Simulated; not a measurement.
# Se_As in BAs: formation energy and charge states

Se on an As site (Se_As) in BAs (F4̄3m), in a supercell of 54 atoms, by PBEsol, at geometries from r²SCAN. Formation energies are given with chemical potentials of the pure elements. For As that is the As-rich limit. Other conditions shift all charge states alike, by an amount that depends on the compounds of Se too. The solid line is the lowest formation energy, dotted lines continue each charge state, and the slope is the charge.

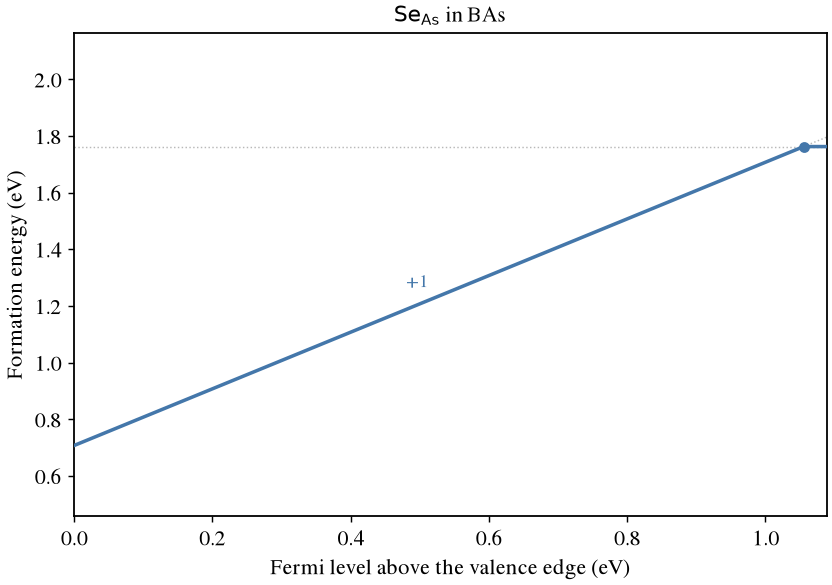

**Which charge state is the lowest with the Fermi level 0.2 eV above the valence edge, and what does the defect cost there?** +1, at 0.91 eV.

**Where is the level ε(+1/0)?** 1.06 eV above the valence edge, which is 0.03 eV below the conduction edge.

**Does it act as a donor or an acceptor when the Fermi level is in the middle of the gap?** As a donor: it is positively charged.

Levels within about 0.2 eV of a band edge can't be told from shallow ones in a cell of 54 atoms. Charge states from +1 to −1 were run. In charge state −1 carriers would sit in a band of the host, so it is left out. The corrections for finite cell size reach 0.23 eV. The gap of 1.09 eV is that of PBEsol, which is as a rule too small; with a hybrid functional levels can move by several tenths of an eV too. The chemical potential of Se is that of the pure element; where a compound with the host's elements holds it more firmly, the true limit is lower, which raises all these energies alike and leaves the levels alone.

Values given without a source come from calculations.

Measured cost of this study's runs, whether or not they are used above, all on 4 threads of Arm Neoverse V2, shared host:

| run | level | formula | atoms | charge | k-mesh | cutoff | wall time |
| --- | --- | --- | --- | --- | --- | --- | --- |
| SCF | PBEsol | B27As26Se | 54 | -1 | 2×2×2 | 420 eV | 67 s |
| SCF | PBEsol, spin-polarised | B27As26Se | 54 | 0 | 2×2×2 | 420 eV | 2.6 min |
| SCF | PBEsol | B27As26Se | 54 | +1 | 2×2×2 | 420 eV | 67 s |
| SCF | PBEsol, spin-polarised | B27As26Se | 54 | -1 | 2×2×2 | 420 eV | 2.8 min |
| SCF and bands | PBEsol | BAs | 2 | 0 | 6×6×6 | 420 eV | 1.9 s |
| place-levels (post-processing) | PBEsol | B27As26Se | 54 | 0 | – | – | 0.26 s |

Each time is that of one step. Some steps read the files of earlier runs, which need not all be listed here.
